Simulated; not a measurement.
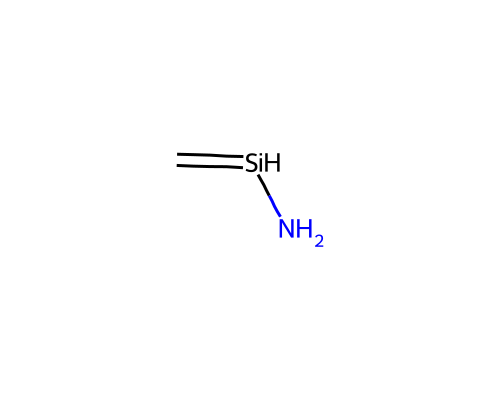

The geometry was computed by an optimisation with PBE0-D4/def2-TZVP. No frequency run is at hand to confirm it as a minimum. Properties computed with RKS PBE0-D4/def2-TZVPP.

Give the HOMO–LUMO gap at this level.

5.77 eV.

What is the dispersion correction?

−10.7 kJ/mol.

What is the HOMO energy (Kohn–Sham orbital)?

−5.71 eV.

The PBE0-D4/def2-TZVPP run behind this (8 atoms in its input) needed 4.1 s of wall time on 2 threads of Intel Xeon at 2.5 GHz. The host was shared, so the time is rough. The program was a development build.
